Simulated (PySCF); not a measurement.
# C₆H₃Al (Al(CCH)3): what the fields show

Input file:

```
{"job": {"kind": "nmr", "xc": "PBE0", "basis": {"default": "pcSseg-1", "Al": "pcSseg-2"}}, "charge": 0, "multiplicity": 1}
Al     0.004415    -0.004746    -0.006342
C      1.905401    -0.017767    -0.024403
C      3.126455    -0.027806    -0.035331
H      4.202790    -0.036716    -0.046048
C     -0.932978     1.648898    -0.001569
C     -1.531355     2.713304     0.009940
H     -2.059370     3.651271     0.019057
C     -0.944528    -1.651824     0.006972
C     -1.554262    -2.709587     0.030258
H     -2.091918    -3.641797     0.051887
```

Command:

```sh
OMP_NUM_THREADS=1 python probes_run.py task.json out
```

Geometry: PBE0-D3(BJ)/def2-SVP.

The calculation used PySCF, PBE0/pcSseg-1 Al:pcSseg-2, SCF density, gas phase, non-relativistic.

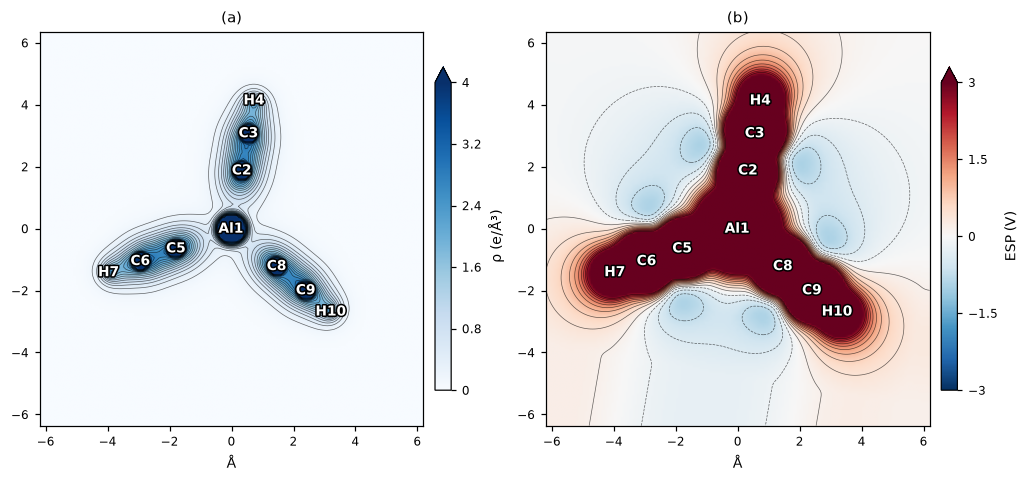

Figure 1. (a) total electron density; (b) electrostatic potential on the molecular plane.

What do the fields say about this system?

The plane passes through Al, C and H nuclei.
C–C (1.22 Å): ρ is about 2.7 e/Å³ halfway.
C–Al (1.90 Å): ρ is about 0.76 e/Å³ halfway.
C–H (1.08 Å): ρ at the midpoint is about 2.1 e/Å³.
In this plane, outside the dense part of the molecule, the potential is most negative (−0.9 V) near C2, C5 and C8.

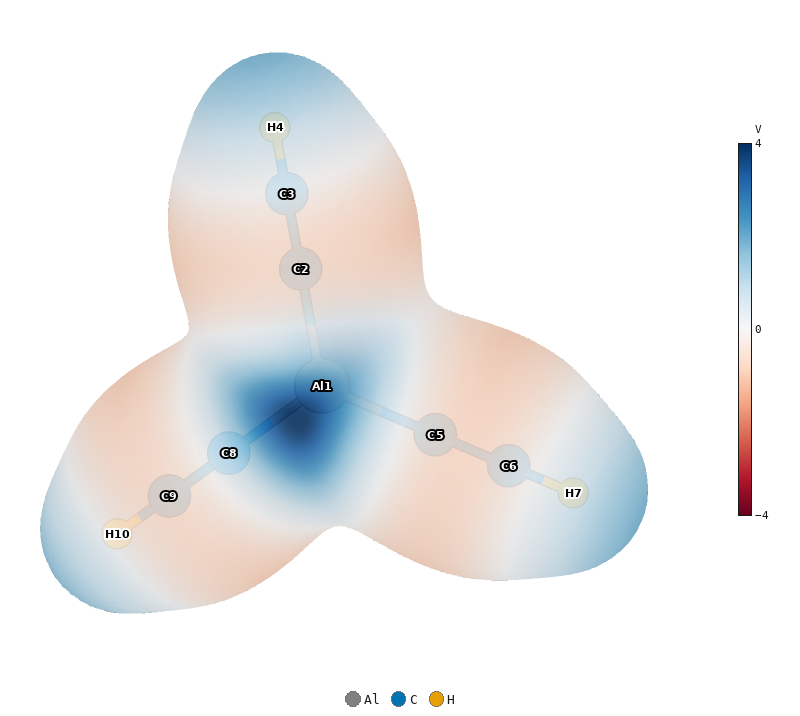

Figure 2. The electrostatic potential painted on the density surface at 0.002 e/bohr³, seen at a tilt; red is negative and blue positive.

Describe the electrostatic potential map.

The most negative region (about −0.9 V) lies over the C atoms, the most positive (about +3.8 V) over Al1.

What dipole moment does the calculation give?

Its dipole moment is 0.04 D.

Run time: the PBE0/pcSseg-1 Al:pcSseg-2 NMR shielding run behind this (10 atoms in its input) needed 17 s of wall time on one thread of Arm Neoverse V1, with a peak memory of 0.84 GiB. The host was shared with other jobs, which can slow a run.
